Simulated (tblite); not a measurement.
Geometry relaxation, with input and output: CH$_{5}$BO$_{3}$Zn (part 1 of 2)

System: CH$_{5}$BO$_{3}$Zn, SMILES [CH3][Zn][O]B(O)O.
Method: GFN2-xTB geometry optimisation, gas phase (tblite 0.8.0).

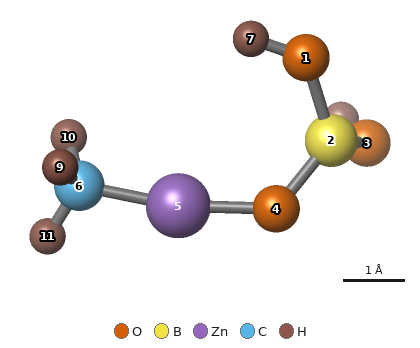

**Figure 1.** The input geometry (ball-and-stick view, seen at a tilt; atoms are numbered from 1 in the order of the input). Sticks mark near contacts. Bond lengths as drawn: B–O 1.49 to 1.52 Å, C–H 1.03 to 1.06 Å, C–Zn 1.67 Å, H–O 0.97 to 0.99 Å and O–Zn 1.62 Å.

### Input file
```
{"job": {"kind": "relax", "xc": "GFN2-xTB", "basis": "xTB"}, "charge": 0, "multiplicity": 1}
O      1.582167     0.885195     2.395819
B      2.731538     0.323626     1.570927
O      3.961877     1.154599     1.489094
O      2.326714    -0.395196     0.320697
Zn     1.202608     0.115962    -0.725808
C     -0.063818     0.784601    -1.584813
H      0.763177     1.252175     2.040350
H      3.976544     2.102058     1.213155
H     -0.968299     0.343016    -1.277026
H     -0.118183     1.815796    -1.366261
H      0.080267     0.639698    -2.596660
```

The first line tells a small driver script what to run in tblite; the rest is the geometry in Å.

Launch command:
```bash
OMP_NUM_THREADS=1 python <driver script> task.json out
```

### Output
```
step      E/eV     max force
  0    -507.83173    5.582
  1    -509.13171    4.144
  2    -509.82124    4.301
  3    -510.04033    0.685
  4    -510.08904    0.760
  5    -510.18470    1.118
  6    -510.25476    1.184
  7    -510.33554    1.089
  8    -510.41222    1.085
  9    -510.51468    1.169
 10    -510.60414    1.135
 11    -510.66550    1.041
 12    -510.71796    1.051
 13    -510.76643    0.925
 14    -510.79598    0.674
 15    -510.72422    3.158
 16    -510.84799    0.606
 17    -510.86572    0.396
 18    -510.89218    0.411
 19    -510.89869    0.219
 20    -510.90534    0.202
 21    -510.91173    0.275
 22    -510.91778    0.249
 23    -510.92175    0.214
 24    -510.92361    0.147
 25    -510.92576    0.187
 26    -510.92814    0.222
 27    -510.93043    0.179
 28    -510.93220    0.167
 29    -510.93441    0.233
 30    -510.93778    0.342
 31    -510.94389    0.475
 32    -510.95442    0.619
 33    -510.96943    0.650
 34    -510.99003    0.403
 35    -510.99993    0.381
 36    -511.00264    0.622
 37    -511.00601    0.281
 38    -511.00606    0.486
 39    -511.01326    0.189
 40    -511.01755    0.226
 41    -511.02958    0.406
 42    -511.03694    0.362
 43    -511.04108    0.250
 44    -511.04418    0.250
 45    -511.04872    0.233
 46    -511.05408    0.358
 47    -511.06282    0.457
 48    -511.07489    0.468
 49    -511.08612    0.436
 50    -511.09546    0.462
 51    -511.10241    0.292
 52    -511.10923    0.290
 53    -511.12069    0.340
 54    -511.15676    0.567
 55    -511.19033    0.717
 56    -511.20833    0.580
 57    -511.23005    0.528
 58    -511.24407    0.320
 59    -511.25276    0.218
 60    -511.24454    0.605
 61    -511.26184    0.171
 62    -511.26452    0.166
 63    -511.26941    0.185
 64    -511.27236    0.156
 65    -511.27788    0.184
 66    -511.28013    0.236
 67    -511.28340    0.180
 68    -511.28689    0.147
 69    -511.28988    0.145
 70    -511.29208    0.146
 71    -511.29388    0.141
 72    -511.29563    0.137
 73    -511.29745    0.130
 74    -511.29937    0.138
 75    -511.30183    0.128
 76    -511.30466    0.107
 77    -511.30718    0.112
 78    -511.30871    0.126
 79    -511.31054    0.131
 80    -511.31208    0.125
 81    -511.31394    0.144
 82    -511.31590    0.113
 83    -511.31855    0.119
 84    -511.32157    0.107
 85    -511.32375    0.106
 86    -511.32502    0.174
 87    -511.32600    0.073
 88    -511.32654    0.068
 89    -511.32724    0.083
 90    -511.32780    0.091
 91    -511.32861    0.093
 92    -511.32970    0.089
 93    -511.33112    0.122
 94    -511.33285    0.169
 95    -511.33489    0.162
 96    -511.33777    0.252
 97    -511.34161    0.226
 98    -511.35245    0.327
 99    -511.37106    0.530
100    -511.39369    0.876
101    -511.41719    1.017
102    -511.46108    1.510
103    -511.45755    1.210
104    -511.51747    1.267
105    -511.56462    0.733
106    -511.56945    0.657
107    -511.58604    0.341
108    -511.59052    0.197
109    -511.59560    0.184
110    -511.60160    0.246
111    -511.60449    0.244
112    -511.60900    0.204
113    -511.61191    0.135
114    -511.61353    0.077
115    -511.61430    0.084
116    -511.61474    0.079
117    -511.61522    0.066
118    -511.61575    0.066
119    -511.61633    0.066
120    -511.61697    0.065
121    -511.61762    0.062
122    -511.61814    0.071
123    -511.61849    0.057
124    -511.61875    0.057
125    -511.61904    0.050
126    -511.61942    0.049
127    -511.61979    0.039
128    -511.62002    0.026
129    -511.62013    0.020
130    -511.62017    0.015
131    -511.62019    0.010
132    -511.62020    0.008
133    -511.62021    0.006
```

### Trajectory as extended XYZ (Å, eV, eV/Å), 28 frames, from step=0 to step=133
```
11
Properties=species:S:1:pos:R:3:forces:R:3 step=0 energy=-507.83173
O     1.5822    0.8852    2.3958    2.1960  -0.8290  -0.6900
B     2.7315    0.3236    1.5709   -1.8130   2.7120  -3.5360
O     3.9619    1.1546    1.4891   -1.4780  -1.1660   0.1480
O     2.3267   -0.3952    0.3207    2.3950   1.0520   4.8990
Zn    1.2026    0.1160   -0.7258    4.2460  -2.4930   2.6280
C    -0.0638    0.7846   -1.5848   -3.7760   2.1000  -1.7570
H     0.7632    1.2522    2.0403    0.6050  -0.6770  -0.2500
H     3.9765    2.1021    1.2132   -0.6310  -1.4910   0.6910
H    -0.9683    0.3430   -1.2770   -1.2370  -0.3700   0.0210
H    -0.1182    1.8158   -1.3663   -0.2940   1.1640  -0.1000
H     0.0803    0.6397   -2.5967   -0.2130  -0.0020  -2.0530
11
Properties=species:S:1:pos:R:3:forces:R:3 step=5 energy=-510.18470
O     1.6937    0.9159    2.3638    0.1720   0.7470  -0.0290
B     2.6543    0.5516    1.4451    0.3880  -1.0380  -0.1520
O     3.9141    1.0934    1.5015    0.1420   0.0960  -0.1050
O     2.4601   -0.4335    0.5474   -0.1820   0.3980   0.3740
Zn    1.3468   -0.0184   -0.6668   -0.0700  -0.2950  -0.1860
C    -0.1377    0.8233   -1.6299    0.1250  -0.0760   0.0050
H     0.8338    1.1590    2.0353   -0.2550  -0.3640   0.0400
H     3.9319    2.0193    1.2933    0.1460   0.3180   0.3950
H    -1.0594    0.3516   -1.3141   -0.0930   0.1290  -0.1670
H    -0.1707    1.8840   -1.4058   -0.1040  -0.0610  -0.1210
H     0.0077    0.6754   -2.6904   -0.2690   0.1470  -0.0530
11
Properties=species:S:1:pos:R:3:forces:R:3 step=10 energy=-510.60414
O     1.7813    1.1875    2.2585   -0.1670  -0.0490  -0.2070
B     2.7425    0.5104    1.4998   -0.3420   1.0660  -0.1870
O     3.9773    1.1059    1.4518    0.2500   0.0740  -0.1890
O     2.4074   -0.4542    0.6567   -0.2750  -0.4570  -0.1960
Zn    1.3564   -0.1788   -0.7250   -0.2280   0.2560  -0.0110
C    -0.1527    0.8114   -1.6697   -0.3170   0.0780  -0.1740
H     0.8611    0.9534    2.0816    0.4330  -0.1540   0.2220
H     3.9502    2.0643    1.5179    0.0010  -0.3480   0.4550
H    -1.1171    0.4022   -1.3895    0.0490  -0.1780   0.1730
H    -0.2121    1.8768   -1.4561    0.3670  -0.1280   0.2660
H    -0.1197    0.7427   -2.7465    0.2290  -0.1610  -0.1520
11
Properties=species:S:1:pos:R:3:forces:R:3 step=15 energy=-510.72422
O     1.7528    1.3166    2.1521    2.7380   1.3690  -0.7770
B     2.6923    0.6568    1.3235    0.1800  -0.2750   1.0050
O     3.9844    1.1338    1.3555   -0.7150  -0.5730  -0.6890
O     2.3154   -0.4665    0.6954   -0.0160   0.5680  -0.4450
Zn    1.2859   -0.1351   -0.7263    0.0570  -0.1810   0.0670
C    -0.2071    0.7985   -1.7247    0.6540  -0.4130   0.4060
H     0.9869    0.8327    2.1916   -2.4630  -1.4150   0.2990
H     4.0047    1.9789    1.7735    0.1630   0.5280   0.4700
H    -1.1318    0.3681   -1.3734   -0.1860   0.1120  -0.1950
H    -0.1088    1.8212   -1.3933   -0.2120   0.1850  -0.1610
H    -0.1001    0.7165   -2.7944   -0.1990   0.0940   0.0200
11
Properties=species:S:1:pos:R:3:forces:R:3 step=20 energy=-510.90534
O     1.7724    1.3278    2.1244   -0.0750   0.0340   0.1170
B     2.6962    0.6377    1.3532    0.0130   0.0000   0.0220
O     3.9578    1.1487    1.3143    0.0240   0.0850  -0.0920
O     2.3052   -0.4281    0.6462    0.1730   0.0580  -0.0010
Zn    1.2804   -0.1439   -0.7203    0.0680  -0.1810  -0.0560
C    -0.1670    0.7676   -1.6983   -0.1450   0.1140  -0.0470
H     0.9587    0.8347    2.2222   -0.0660   0.0720   0.0730
H     4.0312    1.9643    1.8142    0.0280  -0.1640   0.0350
H    -1.1317    0.3815   -1.3954   -0.0460  -0.0200   0.0000
H    -0.1153    1.8108   -1.4055   -0.0300   0.0480  -0.0160
H    -0.1135    0.7204   -2.7756    0.0560  -0.0460  -0.0350
11
Properties=species:S:1:pos:R:3:forces:R:3 step=25 energy=-510.92576
O     1.7663    1.3357    2.1391    0.0550  -0.1000   0.0630
B     2.6885    0.6584    1.3455   -0.0010   0.1050   0.0300
O     3.9446    1.1756    1.2716    0.0380   0.0440   0.0690
O     2.3360   -0.4061    0.6280   -0.1330  -0.0890  -0.0970
Zn    1.2822   -0.1866   -0.7370   -0.0460  -0.0300  -0.0460
C    -0.1774    0.7692   -1.7000   -0.0370  -0.0030  -0.0370
H     0.9483    0.8527    2.2614    0.0440   0.0560  -0.0020
H     4.0608    1.9143    1.8668    0.0590   0.0590   0.0370
H    -1.1464    0.3833   -1.4069    0.0030   0.0090  -0.0020
H    -0.1218    1.8150   -1.4124    0.0050  -0.0410   0.0030
H    -0.1065    0.7103   -2.7767    0.0130  -0.0090  -0.0180
11
Properties=species:S:1:pos:R:3:forces:R:3 step=30 energy=-510.93778
O     1.7987    1.3075    2.1935    0.0440   0.0550   0.0890
B     2.6882    0.6726    1.3408    0.0240  -0.0880   0.0110
O     3.9457    1.2029    1.2758   -0.0210  -0.1070  -0.0420
O     2.3142   -0.3785    0.5954    0.0780   0.3070   0.1270
Zn    1.2609   -0.2297   -0.7737   -0.0380   0.0220  -0.0330
C    -0.1911    0.7622   -1.7145    0.0480  -0.0710  -0.0020
H     0.9460    0.8840    2.2827    0.0380  -0.0510  -0.0220
H     4.0986    1.9087    1.9049   -0.0920  -0.0570  -0.0230
H    -1.1617    0.3866   -1.4190   -0.0410  -0.0170  -0.0630
H    -0.1237    1.8038   -1.4174    0.0480  -0.0210  -0.0050
H    -0.1012    0.7014   -2.7890   -0.0870   0.0270  -0.0370
11
Properties=species:S:1:pos:R:3:forces:R:3 step=35 energy=-510.99993
O     1.9600    1.2266    2.4571   -0.3050  -0.1010  -0.1810
B     2.7132    0.7713    1.3825   -0.0950  -0.0710  -0.0460
O     3.9910    1.2445    1.2936   -0.1030  -0.1460  -0.0230
O     2.1605   -0.0417    0.4855    0.0540   0.1380   0.0930
Zn    1.1697   -0.3736   -0.8843   -0.0250   0.0890  -0.0980
C    -0.2451    0.6847   -1.8084   -0.0150  -0.0570  -0.0620
H     1.0449    0.9425    2.3601    0.2720   0.0730   0.2570
H     4.1523    1.8109    2.0442    0.2130   0.1140   0.0790
H    -1.2479    0.3762   -1.5329    0.0900   0.0500   0.0140
H    -0.0486    1.6875   -1.4300   -0.1010  -0.0930  -0.0630
H    -0.1755    0.6927   -2.8880    0.0140   0.0030   0.0310
11
Properties=species:S:1:pos:R:3:forces:R:3 step=40 energy=-511.01755
O     1.9714    1.2189    2.4752    0.0720   0.0690   0.0150
B     2.7051    0.7873    1.3831   -0.0190   0.0250  -0.0200
O     3.9869    1.2489    1.2985    0.0430  -0.0500   0.0730
O     2.1381    0.0190    0.4614   -0.0610   0.0240  -0.0470
Zn    1.1536   -0.3793   -0.9060    0.1340   0.0280   0.0520
C    -0.2499    0.6668   -1.8243   -0.0420   0.0080  -0.0560
H     1.0600    0.9490    2.4072   -0.1460  -0.0730   0.1560
H     4.1853    1.7879    2.0657    0.0910  -0.0200  -0.0790
H    -1.2536    0.3757   -1.5454   -0.0060  -0.0250   0.0080
H    -0.0430    1.6601   -1.4349   -0.0660   0.0260  -0.0440
H    -0.1793    0.6872   -2.9010   -0.0010  -0.0130  -0.0570
11
Properties=species:S:1:pos:R:3:forces:R:3 step=45 energy=-511.04872
O     2.0187    1.2113    2.5548   -0.1000  -0.0540   0.0360
B     2.6862    0.8606    1.3915   -0.0770  -0.0210   0.0640
O     3.9996    1.2273    1.3168   -0.0520  -0.1300  -0.1860
O     2.0473    0.2490    0.3996   -0.0340   0.0390   0.1380
Zn    1.1604   -0.3865   -0.9386   -0.0630   0.0920  -0.1160
C    -0.2765    0.6197   -1.8902    0.0890   0.0570   0.0640
H     1.0976    0.9418    2.5797    0.2120   0.0400  -0.0460
H     4.2759    1.6874    2.1042    0.0740   0.0790   0.1370
H    -1.2827    0.3491   -1.5998    0.0290  -0.0950   0.0000
H    -0.0377    1.5943   -1.4704   -0.1080   0.0650  -0.1030
H    -0.2143    0.6676   -2.9680    0.0310  -0.0720   0.0120
11
Properties=species:S:1:pos:R:3:forces:R:3 step=50 energy=-511.09546
O     2.0554    1.1981    2.6554    0.1930  -0.0270   0.0290
B     2.6639    0.8706    1.4555    0.1160   0.1190   0.1740
O     4.0056    1.1090    1.3259    0.0340   0.3510   0.2000
O     1.9240    0.3944    0.4641   -0.0990  -0.2240  -0.0780
Zn    1.2211   -0.2608   -0.9821    0.0420   0.1580   0.0400
C    -0.2777    0.6301   -1.9322   -0.0420  -0.0540  -0.1070
H     1.1435    0.9152    2.6824   -0.0450   0.0770   0.0130
H     4.3594    1.6610    2.0347   -0.1640  -0.3760  -0.2130
H    -1.2444    0.2458   -1.6256    0.0640   0.0560   0.0210
H    -0.1552    1.6556   -1.5879   -0.0940  -0.0960  -0.0450
H    -0.2211    0.6026   -3.0108   -0.0060   0.0150  -0.0330
11
Properties=species:S:1:pos:R:3:forces:R:3 step=55 energy=-511.19033
O     2.1932    1.1719    2.8467   -0.4990  -0.0770  -0.3970
B     2.6180    0.9577    1.5414   -0.2930  -0.6480   0.0930
O     3.9447    1.0675    1.2453    0.2300   0.3680   0.3940
O     1.7340    0.5227    0.6281    0.2190   0.2480   0.1430
Zn    1.3426    0.1040   -1.0346   -0.0020   0.1670   0.2170
C    -0.2889    0.6217   -2.0541   -0.0440   0.1380   0.1360
H     1.2478    0.9638    2.9121    0.5940   0.2010   0.0970
H     4.4635    1.3771    2.0009   -0.2250  -0.1730  -0.3750
H    -1.1432    0.0797   -1.6529    0.1220   0.0330  -0.1530
H    -0.4250    1.6863   -1.8332    0.0580  -0.3050  -0.1500
H    -0.2121    0.4692   -3.1202   -0.1590   0.0470  -0.0050
```

Timing: the GFN2-xTB geometry optimisation behind this (11 atoms in its input) needed 1.4 s on one thread of AMD EPYC 7R43. The host was shared with other jobs.
